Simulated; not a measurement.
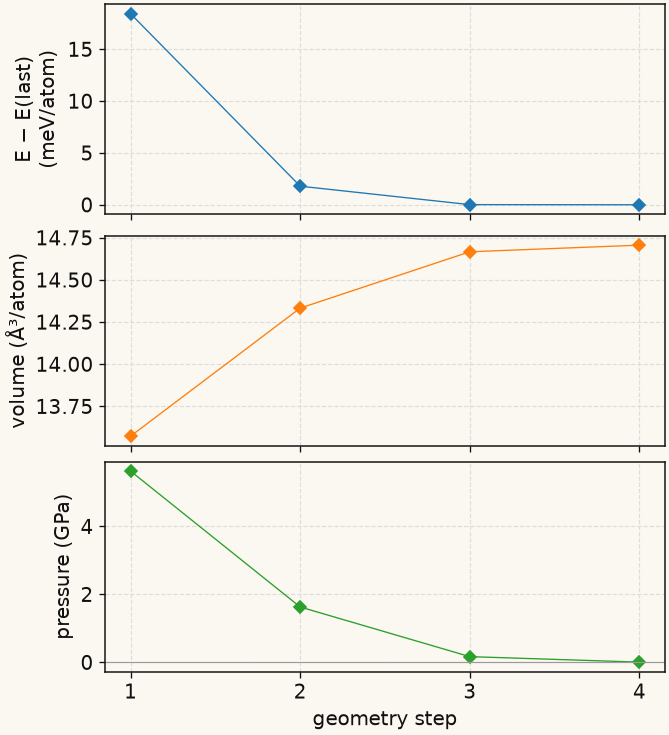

History of a geometry optimisation. Atoms and cell relax. A closing SCF on a freshly chosen basis isn't drawn.

```
crystal:
  lattice:
    - [0.0, 2.385389, 2.385389]
    - [2.385389, 0.0, 2.385389]
    - [2.385389, 2.385389, 0.0]
  atoms:
    - { symbol: Li, position: [0.5, 0.5, 0.5] }
    - { symbol: V, position: [0.0, 0.0, 0.0] }
  symmetry: { tolerance: 0.0003 }
kpoints:
  mp_grid: { grid: [6, 6, 6], shift: [0, 0, 0] }
magnetization:
  noncollinear: true
  spin_orbit: true
scf:
  occupations: { method: fermi_dirac, width: 0.0145 }
hamiltonian:
  pseudopotentials: { kind: paw_fr }
  xc: pbe
  hubbard: { sites: [{ species: V, l: d, u_eff: 8.0 }], double_counting: fll }
basis:
  ecutwfc: 420
output:
  forces: true
  stress: true
  eigenvalues: true
relax:
  max_steps: 40
  cell: {}
```

Launched with:
```bash
dft run input.yaml --threads 1 --pin off --max-ram 2560MiB --backend cpu --events-out ev --progress --plain --runs-dir out
```

How did it end, and what did it gain?

Answer. The optimisation met its thresholds at geometry 4, counting the start as the first. The energy fell by about 18 meV/atom from the first step to the last. All forces vanish by symmetry, so only the cell moves.

What happens to the cell?

Answer. The volume grows from 13.57 to 14.71 Å³ per atom (+8.3 %), as the pressure goes from 5.6 GPa to about 0 GPa. The start was compressed.

The electronic state followed here needn't be the lowest one.

Time and hardware: the run behind this (2 atoms in its input) needed 23 s on one thread of Intel Xeon Platinum 8488C (Sapphire Rapids), with a peak memory of 0.43 GiB. The host was shared, so the time is rough. The program was a development build.
